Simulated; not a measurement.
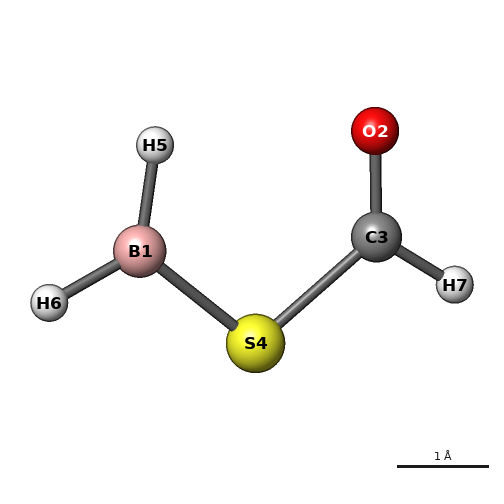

The computed structure is the end point of a PBE0-D4/def2-TZVP optimisation. No frequency run is at hand to confirm it as a minimum.

> Describe the coordination of atom 4.

S4 has 2 neighbours (B1 at 1.78, C3 at 1.81 Å); the arrangement is bent.

> How are the neighbours of atom 3 arranged?

C3 has 3 neighbours (O2 at 1.19, S4 at 1.81, H7 at 1.10 Å); the arrangement is trigonal planar.

> Describe the coordination of atom 1.

B1 has 3 neighbours (S4 at 1.78, H5 at 1.19, H6 at 1.19 Å); the arrangement is trigonal planar.

> What is the dihedral angle O2–C3–S4–B1?

0° in size, that is syn (eclipsed).

Cost: the PBE0-D4/def2-TZVP run behind this (7 atoms in its input) needed 28 s on 2 threads of Arm Neoverse V2. The host was shared with other jobs. The program was a development build.
